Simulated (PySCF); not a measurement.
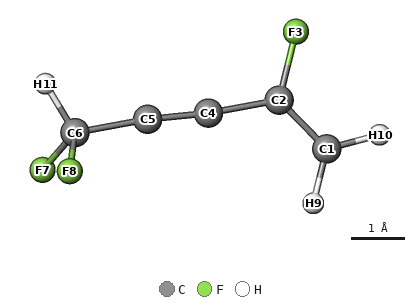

*The structure as given in the input (ball-and-stick view, seen at a tilt; atoms are numbered from 1 in the order of the input).*

Bond lengths as drawn: C–C 1.20 to 1.45 Å, C–F 1.35 to 1.36 Å and C–H 1.07 to 1.10 Å.

**Run report: C₅H₃F₃, NMR shielding calculation**

System: C₅H₃F₃, SMILES C=C(F)C#CC(F)F.
Method: GIAO PBE0/pcSseg-1 NMR shielding, non-relativistic, gas phase (PySCF 2.14.0).

The geometry comes from this level: GFN2-xTB. Figures and captions count atoms from 1; the log counts them from 0 in places.

### The program's output
```
coarse grid: 10552 points
cycle   1  E = -491.0120056701  dE =  1.303e+00  |g| = 8.328e-01  |ddm| = 3.373e+00
cycle   2  E = -490.9003982285  dE =  1.116e-01  |g| = 1.194e+00  |ddm| = 1.769e+00
cycle   3  E = -491.1302251730  dE = -2.298e-01  |g| = 9.692e-02  |ddm| = 1.057e+00
cycle   4  E = -491.1313168983  dE = -1.092e-03  |g| = 7.092e-02  |ddm| = 1.638e-01
cycle   5  E = -491.1324454867  dE = -1.129e-03  |g| = 2.345e-02  |ddm| = 6.677e-02
cycle   6  E = -491.1325715395  dE = -1.261e-04  |g| = 5.734e-03  |ddm| = 2.200e-02
cycle   7  E = -491.1325783133  dE = -6.774e-06  |g| = 2.298e-03  |ddm| = 5.752e-03
final grid: 106968 points
cycle   8  E = -491.2013872662  dE = -4.088e-05  |g| = 6.520e-03  |ddm| = 4.650e-02
cycle   9  E = -491.2013788017  dE =  8.465e-06  |g| = 9.419e-03  |ddm| = 1.441e-02
cycle  10  E = -491.2013966078  dE = -1.781e-05  |g| = 1.383e-03  |ddm| = 8.137e-03
cycle  11  E = -491.2013969483  dE = -3.404e-07  |g| = 6.682e-04  |ddm| = 1.398e-03
cycle  12  E = -491.2013970447  dE = -9.649e-08  |g| = 1.871e-04  |ddm| = 5.702e-04
cycle  13  E = -491.2013970519  dE = -7.141e-09  |g| = 6.832e-05  |ddm| = 1.731e-04
cycle  14  E = -491.2013970531  dE = -1.170e-09  |g| = 1.148e-05  |ddm| = 7.449e-05
cycle  15  E = -491.2013970531  dE = -1.944e-11  |g| = 4.023e-06  |ddm| = 1.285e-05
```

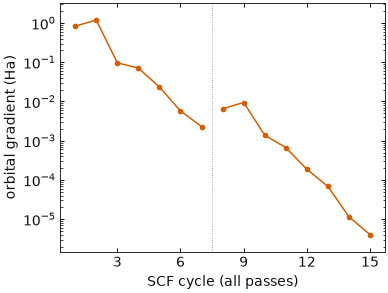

*Convergence of the self-consistent field: orbital gradient against the SCF cycle. The dotted line marks the change from a coarse to the final integration grid.*

The first 7 cycles use a coarse grid, the final grid takes over at cycle 8, and the field converges after 15 cycles in all.

```
converged SCF energy = -491.2013970531

GIAO shielding tensors (ppm)
atom      isotropic    diamagn.    paramagn.     s11        s22        s33       span
  0 C       72.731     258.370    -185.638    -38.870     97.199    159.864    198.734
  1 C       30.914     249.489    -218.575    -69.404     79.372     82.775    152.179
  2 F      270.170     473.210    -203.040    184.592    293.548    332.369    147.776
  3 C       99.176     257.485    -158.309     18.542     21.371    257.615    239.073
  4 C       94.906     263.972    -169.066     20.975     30.034    233.710    212.735
  5 C       76.847     238.257    -161.410     57.636     72.775    100.131     42.495
  6 F      296.295     472.142    -175.848    167.831    339.607    381.445    213.614
  7 F      296.223     472.208    -175.985    167.714    339.635    381.319    213.605
  8 H       26.174      31.592      -5.417     23.219     25.196     30.108      6.889
  9 H       26.071      28.333      -2.262     22.996     25.087     30.131      7.135
 10 H       25.032      25.927      -0.895     22.869     23.304     28.923      6.054
```

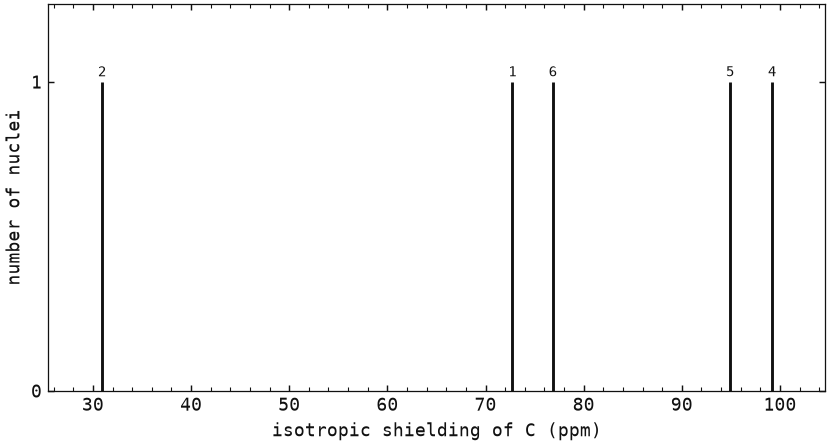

*Isotropic shieldings of the carbon nuclei in this fixed geometry, labelled by atom number; shielding grows to the right, so chemical shift grows to the left.*

The least shielded is C2 (30.9 ppm), the most shielded C4 (99.2 ppm).

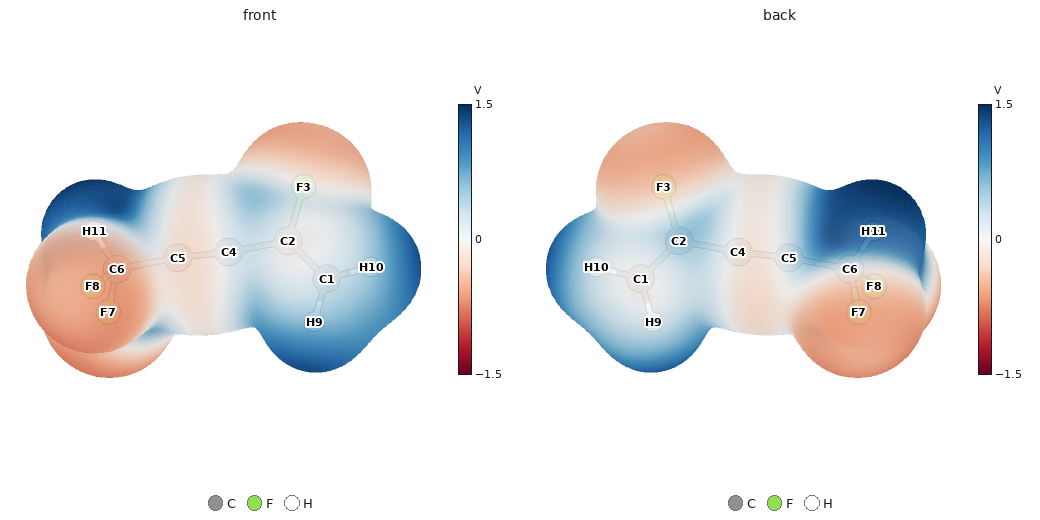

*The molecular electrostatic potential painted on the density surface at 0.002 e/bohr³, seen at a tilt and from behind; the colour scale runs from red (negative) to blue (positive).*

A positive charge is drawn to the negative regions and a negative charge to the positive ones.

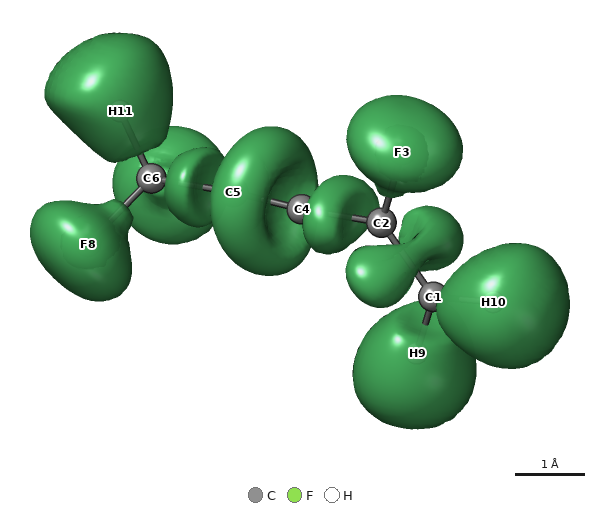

*Isosurface of the electron localisation function at 0.75 (green), seen at a tilt. Only the valence region is drawn (cores and ρ < 0.01 e/Å³ removed).*

Along the contacts the grid gives the following. C–C (1.20 Å): the ELF peaks at about 0.90 between the atoms (a double or triple bond).

This output came from the following input.

### Input file
```
{"job": {"kind": "nmr", "xc": "PBE0", "basis": "pcSseg-1"}, "charge": 0, "multiplicity": 1}
C     -2.488795     0.072477    -0.547130
C     -1.611062     0.245990     0.431590
F     -2.018084     0.604336     1.667663
C     -0.210720     0.085744     0.309024
C      0.987015    -0.026873     0.295725
C      2.425679    -0.190105     0.168866
F      2.742660    -1.446703    -0.233313
F      2.933552     0.651241    -0.766922
H     -2.162082    -0.211486    -1.529283
H     -3.540433     0.213230    -0.374511
H      2.947695     0.004819     1.122188
```

The first line tells a small driver script what to run in PySCF; the rest is the geometry in Å.

Launched with:
```bash
OMP_NUM_THREADS=1 python <driver script> task.json out
```

### Results in brief

```json
{"quantity": "outcome", "value": "converged"}
{"quantity": "total energy", "value": "−491.201397 hartree"}
{"quantity": "HOMO", "value": "−7.82 eV"}
{"quantity": "LUMO", "value": "−1.67 eV"}
{"quantity": "dipole moment", "value": "1.11 D"}
{"quantity": "isotropic shielding, C", "value": "30.9 to 99.2 ppm"}
{"quantity": "isotropic shielding, F", "value": "270.2 to 296.3 ppm"}
{"quantity": "isotropic shielding, H", "value": "25.0 to 26.2 ppm"}
{"quantity": "hardware", "value": "1 CPU thread, shared host"}
{"quantity": "wall time", "value": "19 s"}
{"quantity": "peak memory", "value": "0.69 GiB"}
```

Hardware used: one thread of Arm Neoverse V1. The machine was shared with other jobs.
